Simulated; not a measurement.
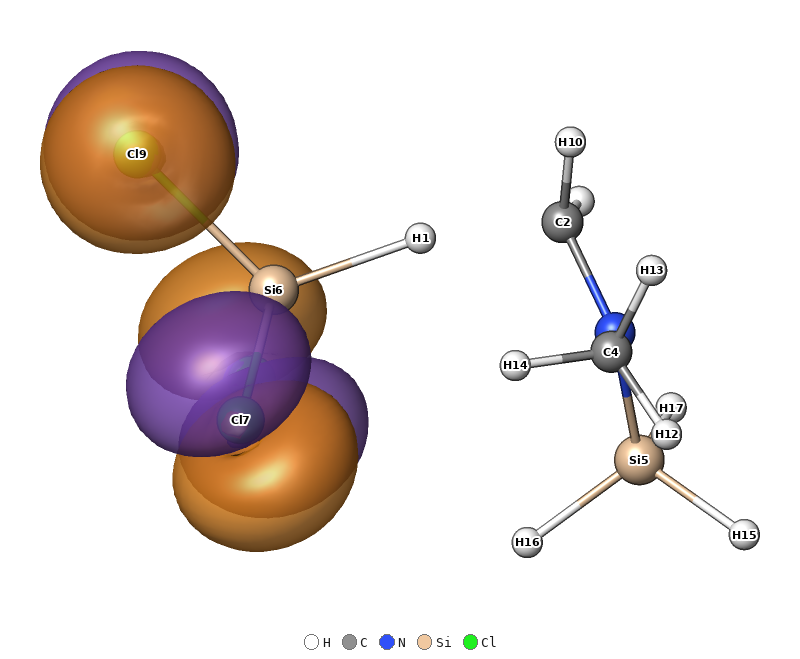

Cl$_{3}$HSi···C$_{2}$H$_{8}$NSi (doublet). The HOMO−1 (β) at ±0.1 Å⁻³ᐟ² (orange and purple are the two phases), seen at an oblique angle.

A transition-state structure; geometry: PBE0-D4/def2-TZVP.

Computed with UKS PBE0-D4/def2-TZVPP.

```json
{"atom": "H", "x (Å)": "-0.9049", "y (Å)": "-0.1253", "z (Å)": "1.1453"}
{"atom": "C", "x (Å)": "-1.1713", "y (Å)": "-0.6968", "z (Å)": "-0.2422"}
{"atom": "N", "x (Å)": "-0.1670", "y (Å)": "-0.2595", "z (Å)": "-1.0872"}
{"atom": "C", "x (Å)": "-0.2909", "y (Å)": "1.1003", "z (Å)": "-1.5748"}
{"atom": "Si", "x (Å)": "1.3769", "y (Å)": "-1.0660", "z (Å)": "-1.1517"}
{"atom": "Si", "x (Å)": "-0.2490", "y (Å)": "0.4604", "z (Å)": "2.5528"}
{"atom": "Cl", "x (Å)": "0.7887", "y (Å)": "2.2010", "z (Å)": "2.1735"}
{"atom": "Cl", "x (Å)": "1.1041", "y (Å)": "-0.9177", "z (Å)": "3.2604"}
{"atom": "Cl", "x (Å)": "-1.5938", "y (Å)": "0.8511", "z (Å)": "4.0563"}
{"atom": "H", "x (Å)": "-2.1583", "y (Å)": "-0.2773", "z (Å)": "-0.4326"}
{"atom": "H", "x (Å)": "-1.1588", "y (Å)": "-1.7593", "z (Å)": "-0.0123"}
{"atom": "H", "x (Å)": "0.4654", "y (Å)": "1.2958", "z (Å)": "-2.3377"}
{"atom": "H", "x (Å)": "-1.2767", "y (Å)": "1.2464", "z (Å)": "-2.0285"}
{"atom": "H", "x (Å)": "-0.1671", "y (Å)": "1.8373", "z (Å)": "-0.7722"}
{"atom": "H", "x (Å)": "1.9505", "y (Å)": "-0.8103", "z (Å)": "-2.4969"}
{"atom": "H", "x (Å)": "2.3342", "y (Å)": "-0.5711", "z (Å)": "-0.1250"}
{"atom": "H", "x (Å)": "1.1179", "y (Å)": "-2.5088", "z (Å)": "-0.9272"}
```

Q: Where does this orbital lie, and at what energy?

A: By Hirshfeld shares it lies mainly on Cl8 (about 35 %), Cl9 (about 30 %) and Cl7 (about 30 %); largely a combination of lone pairs on Cl8, Cl9 and Cl7. Its energy is −8.90 eV.

Cost: the PBE0-D4/def2-TZVPP run behind this (17 atoms in its input) took 3.3 s on one NVIDIA H100 GPU, with 11 threads of AMD EPYC 7R13. Command: `dft run in.yaml --threads 11 --pin off --events-out ev --progress --plain --max-ram 174080MiB --backend cuda --devices 0, --max-vram 75GiB`. The host was shared, so the time is rough. The program was a development build.
